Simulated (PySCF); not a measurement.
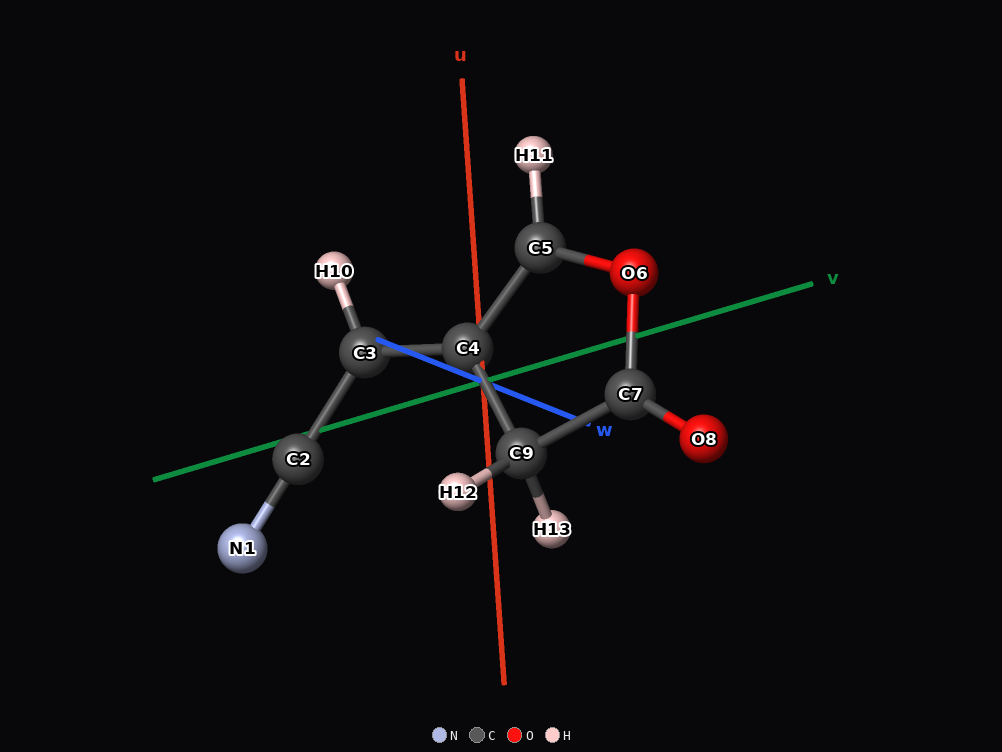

The lines u, v and w are the principal axes of the g tensor. The species is neutral and a spin doublet. The computed structure is the end point of a GFN2-xTB optimisation. No frequency run is at hand to confirm it as a minimum. Level of theory: UKS B3LYP, pcH-1 on C H N O, non-relativistic, mean-field spin-orbit, GIAO (PySCF 2.14.0).

> Along which axis does g lie farthest from the free-electron value?

Along u (nearly parallel to the O6–C7 bond): the shift is 1633 ppm.

Give the principal values and shifts.

| axis | g | shift (ppm) |
| --- | --- | --- |
| u | 2.00395 | 1633 |
| v | 2.00331 | 994 |
| w | 2.00216 | −159 |

Time and hardware: the PySCF run behind this (13 atoms in its input) needed 58 s on one thread of Arm Neoverse V2, with a peak memory of 0.97 GiB. The host was shared with other jobs.
